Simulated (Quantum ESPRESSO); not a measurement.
# AlP, zinc blende or diamond type, strained in the (001) plane: a series in biaxial strain in the plane, part 2 of 6

Wanted: a table for AlP, zinc blende or diamond type, strained in the (001) plane against biaxial strain in the plane, and what can be fitted to it.

Quantum ESPRESSO 7.5; plane-wave DFT, PBE, GBRV ultrasoft pseudopotentials.

So far. Step 2 (Variable-cell relaxation of the reference):  The last row is no step: it is a fresh SCF in the final cell with a new plane-wave basis, +0 meV from the row before.

The structure was built from a prototype and need not be the compound's stable phase.

## Step 3: Relaxing cell and ions, -4 %

What the set-up leaves free in this member is relaxed.

The input, m0.relax.in:

```
&control
  prefix = 'm0.relax'
  outdir = './out'
  pseudo_dir = './pseudo'
  nstep = 40
  forc_conv_thr = 0.001
  calculation = 'vc-relax'
/
&system
  ibrav = 0
  nat = 4
  ntyp = 2
  ecutwfc = 50
  ecutrho = 250
  occupations = 'fixed'
/
&electrons
  conv_thr = 1e-10
  mixing_beta = 0.6
  electron_maxstep = 120
/
&ions
/
&cell
  cell_dofree = 'z'
  press_conv_thr = 0.3
/
ATOMIC_SPECIES
  Al  26.9815  al_pbe_v1.uspp.F.UPF
  P   30.9738  p_pbe_v1.5.uspp.F.UPF
CELL_PARAMETERS angstrom
  3.73880438976000 0.00000000000000 0.00000000000000
  0.00000000000000 3.73880438976000 0.00000000000000
  0.00000000000000 0.00000000000000 5.50091421300000
ATOMIC_POSITIONS crystal
  Al  0.000000000000 0.000000000000 0.000000000000
  P   0.500000000000 0.000000000000 0.249999997900
  Al  0.500000000000 0.500000000000 0.500000000000
  P   0.000000000000 0.500000000000 0.750000002100
K_POINTS automatic
  6 6 6 0 0 0
```

Launch:

```bash
$ OMP_NUM_THREADS=1 mpirun -n 4 pw.x -nk 4 -in m0.relax.in > m0.relax.out
```

What it wrote:

```text
[banner, memory and clock lines left out]
Program PWSCF v.7.5 starts
[citation notice left out]

[...]
Message from routine setup:
[...]
bravais-lattice index     =            0
     lattice parameter (alat)  =       7.0653  a.u.
     unit-cell volume          =     518.9159 (a.u.)^3
     number of atoms/cell      =            4
     number of atomic types    =            2
     number of electrons       =        16.00
     number of Kohn-Sham states=            8
     kinetic-energy cutoff     =      50.0000  Ry
     charge density cutoff     =     250.0000  Ry
     scf convergence threshold =      1.0E-10
     mixing beta               =       0.6000
     number of iterations used =            8  plain     mixing
     energy convergence thresh.=      1.0E-04
     force convergence thresh. =      1.0E-03
     press convergence thresh. =      3.0E-01
     Exchange-correlation=  SLA  PW   PBX  PBC
                           (   1   4   3   4   0   0   0)
     nstep                     =           40

[...]
PseudoPot. # 1 for Al read from file:
     ./pseudo/al_pbe_v1.uspp.F.UPF
     Pseudo is Ultrasoft + core correction, Zval =  3.0
     Generated by new atomic code, or converted to UPF format
     Using radial grid of  893 points,  3 beta functions with:
                l(1) =   0
                l(2) =   1
                l(3) =   2
     Q(r) pseudized with  8 coefficients,  rinner =    0.900   0.900   0.900
                                                       0.900   0.900

     PseudoPot. # 2 for P  read from file:
     ./pseudo/p_pbe_v1.5.uspp.F.UPF
     Pseudo is Ultrasoft + core correction, Zval =  5.0
     Generated by new atomic code, or converted to UPF format
     Using radial grid of  903 points,  6 beta functions with:
                l(1) =   0
                l(2) =   0
                l(3) =   1
                l(4) =   1
                l(5) =   2
                l(6) =   2
     Q(r) pseudized with  8 coefficients,  rinner =    1.300   1.300   1.300
                                                       1.300   1.300

     atomic species   valence    mass     pseudopotential
     Al                3.00    26.98150     Al( 1.00)
     P                 5.00    30.97380     P ( 1.00)

      8 Sym. Ops. (no inversion) found

[...]
number of k points=    40
[...]
Dense  grid:    34665 G-vectors     FFT dimensions: (  36,  36,  54)

     Smooth grid:    24847 G-vectors     FFT dimensions: (  32,  32,  48)

     Initial potential from superposition of free atoms

     starting charge      15.9947, renormalised to      16.0000
     Starting wfcs are   16 randomized atomic wfcs

     per-process dynamical memory:    33.4 Mb

     Self-consistent Calculation

     iteration #  1     ecut=    50.00 Ry     beta= 0.60
     Davidson diagonalization with overlap
     ethr =  1.00E-02,  avg # of iterations =  2.0

     total energy              =     -44.58465865 Ry
     estimated scf accuracy    <       0.19027523 Ry

     iteration #  2     ecut=    50.00 Ry     beta= 0.60
[...]
total energy              =     -44.62175747 Ry
     estimated scf accuracy    <       0.01433313 Ry

     iteration #  3     ecut=    50.00 Ry     beta= 0.60
[...]
total energy              =     -44.62242867 Ry
     estimated scf accuracy    <       0.00197768 Ry

     iteration #  4     ecut=    50.00 Ry     beta= 0.60
[...]
total energy              =     -44.62273790 Ry
     estimated scf accuracy    <       0.00021463 Ry

     iteration #  5     ecut=    50.00 Ry     beta= 0.60
[...]
total energy              =     -44.62280943 Ry
     estimated scf accuracy    <       0.00002804 Ry

     iteration #  6     ecut=    50.00 Ry     beta= 0.60
[...]
total energy              =     -44.62283422 Ry
     estimated scf accuracy    <       0.00000013 Ry

     iteration #  7     ecut=    50.00 Ry     beta= 0.60
[...]
total energy              =     -44.62283456 Ry
     estimated scf accuracy    <       0.00000009 Ry

     iteration #  8     ecut=    50.00 Ry     beta= 0.60
[...]
total energy              =     -44.62283458 Ry
     estimated scf accuracy    <       0.00000004 Ry

     iteration #  9     ecut=    50.00 Ry     beta= 0.60
[...]
total energy              =     -44.62283458 Ry
     estimated scf accuracy    <          5.0E-09 Ry

     iteration # 10     ecut=    50.00 Ry     beta= 0.60
[...]
End of self-consistent calculation

          k = 0.0000 0.0000 0.0000 (  3079 PWs)   bands (ev):

    -6.2934  -3.8479  -0.1419   3.5319   3.5319   5.4387   5.6472   5.6472

          k = 0.0000 0.0000 0.1133 (  3091 PWs)   bands (ev):

    -6.1886  -4.1472   0.2845   3.6272   3.6272   4.8848   5.4116   5.4116

[...]
highest occupied level (ev):     5.6472

!    total energy              =     -44.62283459 Ry
     estimated scf accuracy    <          6.0E-11 Ry

     The total energy is the sum of the following terms:
     one-electron contribution =       8.00088311 Ry
     hartree contribution      =       3.55375696 Ry
     xc contribution           =     -20.62399733 Ry
     ewald contribution        =     -35.55347733 Ry

     convergence has been achieved in  10 iterations

     Forces acting on atoms (cartesian axes, Ry/au):

     atom    1 type  1   force =     0.00000000    0.00000000    0.00000000
     atom    2 type  2   force =     0.00000000    0.00000000    0.00000028
     atom    3 type  1   force =     0.00000000    0.00000000    0.00000000
     atom    4 type  2   force =     0.00000000    0.00000000   -0.00000028

     Total force =     0.000000     Total SCF correction =     0.000009
     SCF correction compared to forces is large: reduce conv_thr to get better values

     Computing stress (Cartesian axis) and pressure

          total   stress  (Ry/bohr**3)                   (kbar)     P=       79.25
   0.00060120   0.00000000   0.00000000           88.44        0.00        0.00
   0.00000000   0.00060120   0.00000000            0.00       88.44        0.00
   0.00000000   0.00000000   0.00041377            0.00        0.00       60.87

     BFGS Geometry Optimization
     Energy error            =      2.2E-03 Ry
     Gradient error          =      2.8E-07 Ry/Bohr
     Cell gradient error     =      6.1E+01 kbar

     number of scf cycles    =   1
     number of bfgs steps    =   0

     enthalpy           new  =     -44.6228345862 Ry

     new trust radius        =       0.0471283133 bohr
     new conv_thr            =            1.0E-10 Ry

     new unit-cell volume =    524.28373 a.u.^3 (    77.69083 Ang^3 )
     density =      2.47744 g/cm^3

CELL_PARAMETERS (angstrom)
   3.738804390   0.000000000   0.000000000
   0.000000000   3.738804390   0.000000000
   0.000000000   0.000000000   5.557817623

ATOMIC_POSITIONS (crystal)
Al               0.0000000000        0.0000000000        0.0000000000
P                0.5000000000        0.0000000000        0.2500000250
Al               0.5000000000        0.5000000000        0.5000000000
P                0.0000000000        0.5000000000        0.7499999750

[...]
NEW-OLD atomic charge density approx. for the potential
     New effective cutoffs (rho, wfc):  249.76   50.00

     negative rho (up, down):  1.640E-07 0.000E+00

     per-process dynamical memory:    70.1 Mb

[...]
!    total energy              =     -44.62474102 Ry
[...]
Total force =     0.000001     Total SCF correction =     0.000001
[...]
number of bfgs steps    =   1
[...]
new trust radius        =       0.0703296484 bohr
[...]
!    total energy              =     -44.62643650 Ry
[...]
Total force =     0.000001     Total SCF correction =     0.000000
[...]
number of bfgs steps    =   2
[...]
new trust radius        =       0.0508100691 bohr
[...]
!    total energy              =     -44.62681029 Ry
[...]
Total force =     0.000001     Total SCF correction =     0.000000
[...]
number of bfgs steps    =   3
[...]
new trust radius        =       0.0012028223 bohr
[...]
!    total energy              =     -44.62681049 Ry
[...]
Total force =     0.000000     Total SCF correction =     0.000000
[...]
Self-consistent Calculation

     iteration #  1     ecut=    50.00 Ry     beta= 0.60
     Davidson diagonalization with overlap
     ethr =  1.00E-06,  avg # of iterations =  9.4

     total energy              =     -44.59351732 Ry
     estimated scf accuracy    <       0.19120026 Ry

[...]
iteration # 13     ecut=    50.00 Ry     beta= 0.60
[...]
End of self-consistent calculation

          k = 0.0000 0.0000 0.0000 (  3209 PWs)   bands (ev):

    -6.4280  -4.2042  -0.5280   3.4332   3.4332   4.9424   5.3634   5.3634

          k = 0.0000 0.0000 0.1092 (  3204 PWs)   bands (ev):

    -6.3318  -4.4709  -0.1294   3.5209   3.5209   4.3830   5.1515   5.1515

[...]
highest occupied level (ev):     5.3634

!    total energy              =     -44.62681339 Ry
     estimated scf accuracy    <          3.3E-13 Ry

     The total energy is the sum of the following terms:
     one-electron contribution =       7.40939810 Ry
     hartree contribution      =       3.64143756 Ry
     xc contribution           =     -20.53695772 Ry
     ewald contribution        =     -35.14069134 Ry

     convergence has been achieved in  13 iterations

     Forces acting on atoms (cartesian axes, Ry/au):

     atom    1 type  1   force =     0.00000000    0.00000000    0.00000000
     atom    2 type  2   force =     0.00000000    0.00000000   -0.00000030
     atom    3 type  1   force =     0.00000000    0.00000000    0.00000000
     atom    4 type  2   force =     0.00000000    0.00000000    0.00000030

     Total force =     0.000000     Total SCF correction =     0.000001
     SCF correction compared to forces is large: reduce conv_thr to get better values

     Computing stress (Cartesian axis) and pressure

          total   stress  (Ry/bohr**3)                   (kbar)     P=       38.68
   0.00039433  -0.00000000   0.00000000           58.01       -0.00        0.00
  -0.00000000   0.00039433   0.00000000           -0.00       58.01        0.00
   0.00000000   0.00000000   0.00000007            0.00        0.00        0.01

[...]
```

Run time: 24 s. Hardware: 4 MPI ranks of Intel Xeon Platinum 8488C (Sapphire Rapids), shared host; peak memory 0.41 GiB; 95 s of CPU time.

The steps of the relaxation:

```
step  energy less that of the first step (eV)  largest force (eV/Å)  volume (Å³)
   1                                   0.0000                0.0000        76.90
   2                                  -0.0259                0.0000        77.69
   3                                  -0.0490                0.0000        78.88
   4                                  -0.0541                0.0000        79.75
   5                                  -0.0541                0.0000        79.77
   6                                  -0.0541                0.0000        79.77
```

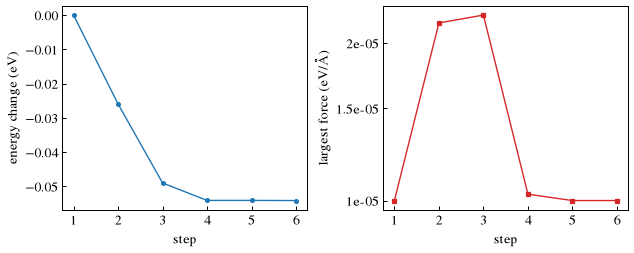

Energy and largest force along the relaxation.

```
conventional cell, symmetrised  before  after  change
                         a (Å)   3.739  3.739  +0.0 %
                         b (Å)   3.739  3.739  +0.0 %
                         c (Å)   5.501  5.707  +3.7 %
              volume (Å³/atom)   19.22  19.94  +3.7 %
```

Final coordinates:

```cif
data_structure
_symmetry_space_group_name_H-M 'P 1'
_symmetry_Int_Tables_number 1
_cell_length_a 3.7388
_cell_length_b 3.7388
_cell_length_c 5.7068
_cell_angle_alpha 90.000
_cell_angle_beta 90.000
_cell_angle_gamma 90.000
_cell_volume 79.77
loop_
_atom_site_label
_atom_site_type_symbol
_atom_site_fract_x
_atom_site_fract_y
_atom_site_fract_z
_atom_site_occupancy
Al1 Al 0.00000 0.00000 0.00000 1
P2 P 0.50000 0.00000 0.25000 1
Al3 Al 0.50000 0.50000 0.50000 1
P4 P 0.00000 0.50000 0.75000 1
```

 The last row is no step: it is a fresh SCF in the final cell with a new plane-wave basis, -0 meV from the row before.

Read from the output:

```
free energy                    : -607.1787 eV
valence top, on the run's zero : 5.363 eV
```

## Step 4: Ground state, -4 %

The self-consistent run of this member.

The input, m0.scf.in:

```
&control
  prefix = 'm0.scf'
  outdir = './out'
  pseudo_dir = './pseudo'
  calculation = 'scf'
  tprnfor = .true.
/
&system
  ibrav = 0
  nat = 4
  ntyp = 2
  ecutwfc = 40
  ecutrho = 200
  occupations = 'fixed'
  nbnd = 12
/
&electrons
  conv_thr = 1e-09
  mixing_beta = 0.6
  electron_maxstep = 120
/
ATOMIC_SPECIES
  Al  26.9815  al_pbe_v1.uspp.F.UPF
  P   30.9738  p_pbe_v1.5.uspp.F.UPF
CELL_PARAMETERS angstrom
  3.73880439000000 0.00000000000000 0.00000000000000
  0.00000000000000 3.73880439000000 0.00000000000000
  0.00000000000000 0.00000000000000 5.70678879800000
ATOMIC_POSITIONS crystal
  Al  0.000000000000 0.000000000000 0.000000000000
  P   0.500000000000 0.000000000000 0.250000072800
  Al  0.500000000000 0.500000000000 0.500000000000
  P   0.000000000000 0.500000000000 0.749999927200
K_POINTS automatic
  6 6 6 0 0 0
```

Launch:

```bash
$ OMP_NUM_THREADS=1 mpirun -n 4 pw.x -nk 4 -in m0.scf.in > m0.scf.out
```

What it wrote:

```text
[banner, memory and clock lines left out]
Program PWSCF v.7.5 starts
[citation notice left out]

[...]
Message from routine setup:
[...]
bravais-lattice index     =            0
     lattice parameter (alat)  =       7.0653  a.u.
     unit-cell volume          =     538.3366 (a.u.)^3
     number of atoms/cell      =            4
     number of atomic types    =            2
     number of electrons       =        16.00
     number of Kohn-Sham states=           12
     kinetic-energy cutoff     =      40.0000  Ry
     charge density cutoff     =     200.0000  Ry
     scf convergence threshold =      1.0E-09
     mixing beta               =       0.6000
     number of iterations used =            8  plain     mixing
     Exchange-correlation=  SLA  PW   PBX  PBC
                           (   1   4   3   4   0   0   0)

[...]
PseudoPot. # 1 for Al read from file:
     ./pseudo/al_pbe_v1.uspp.F.UPF
     Pseudo is Ultrasoft + core correction, Zval =  3.0
     Generated by new atomic code, or converted to UPF format
     Using radial grid of  893 points,  3 beta functions with:
                l(1) =   0
                l(2) =   1
                l(3) =   2
     Q(r) pseudized with  8 coefficients,  rinner =    0.900   0.900   0.900
                                                       0.900   0.900

     PseudoPot. # 2 for P  read from file:
     ./pseudo/p_pbe_v1.5.uspp.F.UPF
     Pseudo is Ultrasoft + core correction, Zval =  5.0
     Generated by new atomic code, or converted to UPF format
     Using radial grid of  903 points,  6 beta functions with:
                l(1) =   0
                l(2) =   0
                l(3) =   1
                l(4) =   1
                l(5) =   2
                l(6) =   2
     Q(r) pseudized with  8 coefficients,  rinner =    1.300   1.300   1.300
                                                       1.300   1.300

     atomic species   valence    mass     pseudopotential
     Al                3.00    26.98150     Al( 1.00)
     P                 5.00    30.97380     P ( 1.00)

      8 Sym. Ops. (no inversion) found

[...]
number of k points=    40
[...]
Dense  grid:    25641 G-vectors     FFT dimensions: (  32,  32,  50)

     Smooth grid:    18379 G-vectors     FFT dimensions: (  30,  30,  45)

     Initial potential from superposition of free atoms

     starting charge      15.9947, renormalised to      16.0000
     Starting wfcs are   16 randomized atomic wfcs

     per-process dynamical memory:    25.6 Mb

     Self-consistent Calculation

     iteration #  1     ecut=    40.00 Ry     beta= 0.60
     Davidson diagonalization with overlap
     ethr =  1.00E-02,  avg # of iterations =  3.5

     total energy              =     -44.59114332 Ry
     estimated scf accuracy    <       0.18600539 Ry

     iteration #  2     ecut=    40.00 Ry     beta= 0.60
[...]
total energy              =     -44.62549690 Ry
     estimated scf accuracy    <       0.01508662 Ry

     iteration #  3     ecut=    40.00 Ry     beta= 0.60
[...]
total energy              =     -44.62658660 Ry
     estimated scf accuracy    <       0.00180892 Ry

     iteration #  4     ecut=    40.00 Ry     beta= 0.60
[...]
total energy              =     -44.62669920 Ry
     estimated scf accuracy    <       0.00011127 Ry

     iteration #  5     ecut=    40.00 Ry     beta= 0.60
[...]
total energy              =     -44.62676194 Ry
     estimated scf accuracy    <       0.00000937 Ry

     iteration #  6     ecut=    40.00 Ry     beta= 0.60
[...]
total energy              =     -44.62676703 Ry
     estimated scf accuracy    <       0.00000013 Ry

     iteration #  7     ecut=    40.00 Ry     beta= 0.60
[...]
total energy              =     -44.62676723 Ry
     estimated scf accuracy    <       0.00000030 Ry

     iteration #  8     ecut=    40.00 Ry     beta= 0.60
[...]
total energy              =     -44.62676731 Ry
     estimated scf accuracy    <       0.00000002 Ry

     iteration #  9     ecut=    40.00 Ry     beta= 0.60
[...]
total energy              =     -44.62676731 Ry
     estimated scf accuracy    <          2.1E-09 Ry

     iteration # 10     ecut=    40.00 Ry     beta= 0.60
[...]
End of self-consistent calculation

          k = 0.0000 0.0000 0.0000 (  2261 PWs)   bands (ev):

    -6.4280  -4.2041  -0.5279   3.4333   3.4333   4.9425   5.3635   5.3635
     7.0580   8.1325   8.6025   9.7811

          k = 0.0000 0.0000 0.1092 (  2274 PWs)   bands (ev):

    -6.3318  -4.4708  -0.1294   3.5210   3.5210   4.3831   5.1516   5.1516
     7.2135   8.2672   9.1897   9.6053

[...]
highest occupied, lowest unoccupied level (ev):     5.3635    6.6351

!    total energy              =     -44.62676731 Ry
     estimated scf accuracy    <          3.2E-10 Ry

     The total energy is the sum of the following terms:
     one-electron contribution =       7.40952516 Ry
     hartree contribution      =       3.64139301 Ry
     xc contribution           =     -20.53699414 Ry
     ewald contribution        =     -35.14069134 Ry

     convergence has been achieved in  10 iterations

     Forces acting on atoms (cartesian axes, Ry/au):

     atom    1 type  1   force =     0.00000000    0.00000000    0.00000000
     atom    2 type  2   force =     0.00000000    0.00000000   -0.00000011
     atom    3 type  1   force =     0.00000000    0.00000000    0.00000000
     atom    4 type  2   force =     0.00000000    0.00000000    0.00000011

     Total force =     0.000000     Total SCF correction =     0.000000
     SCF correction compared to forces is large: reduce conv_thr to get better values

[...]
```

Wall time 5.2 s (4 MPI ranks); peak memory 0.34 GiB; 20 s of CPU time.

Read from the output:

* free energy: -607.1781 eV
* conduction bottom, on the run's zero: 6.635 eV
* gap by band count: 1.272 eV

(Part 2 of 6 ends here.)

[Logs are printed without paths, hosts, clocks, repeated set-up lines and the standing remarks that a program may print on its own settings, such as how far it seeks lower states.]

[Hosts, paths, dates, database ids (printed as entryN), source tags and the programs' standing remarks are cut or masked in the printed files.]

[Maps of the electrostatic potential energy from the unnamed code leave out the sawtooth potential of an applied field or a dipole correction, so their vacuum need not be flat; planar profiles and work functions include it.]
